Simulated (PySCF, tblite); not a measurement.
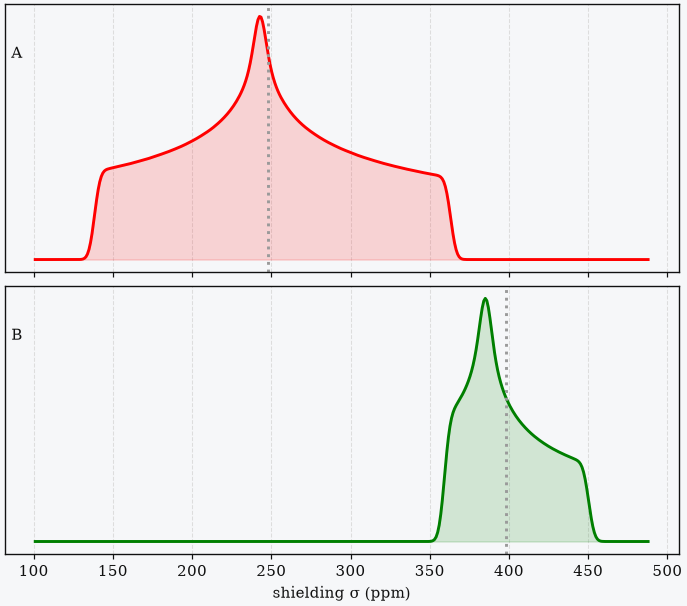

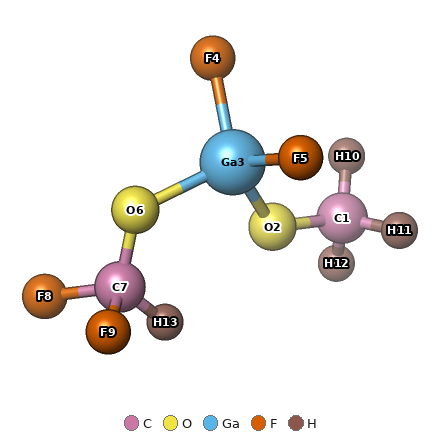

Static powder patterns (¹⁹F) from GIAO shielding tensors of C₂H₄F₄GaO₂⁻, SMILES C[O][Ga-]([F])([F])[O]C(F)F, singlet, PBE0/pcSseg-1 in PySCF, at a GFN2-xTB geometry (a minimum by its frequencies); absolute shielding, one fixed geometry of the isolated molecule without any motion, no dipolar terms. The dotted line is the isotropic value; skew is 3(σiso − σ22)/span.

Q: The panels belong to F5 and F9. Which is which?

A: panel A: F9, σ11, σ22, σ33 = 138, 243, 363 ppm, isotropic 248, span 225 ppm, skew 0.07; panel B: F5, σ11, σ22, σ33 = 359, 385, 450 ppm, isotropic 398, span 91 ppm, skew 0.43.

Note: the tight-binding geometry is rougher than a DFT one and adds to the error; an anion in a basis that has no diffuse functions; relativity, spin-orbit coupling included, is left out, which matters for Ga nuclei and their neighbours; one conformer of a flexible molecule.

Wall time with 13 atoms in the input: PBE0/pcSseg-1 NMR shielding in PySCF, 2 min, on one thread of Intel Xeon at 2.5 GHz. Time covers all that its run computed. The hosts were shared with other jobs, which can slow a run.
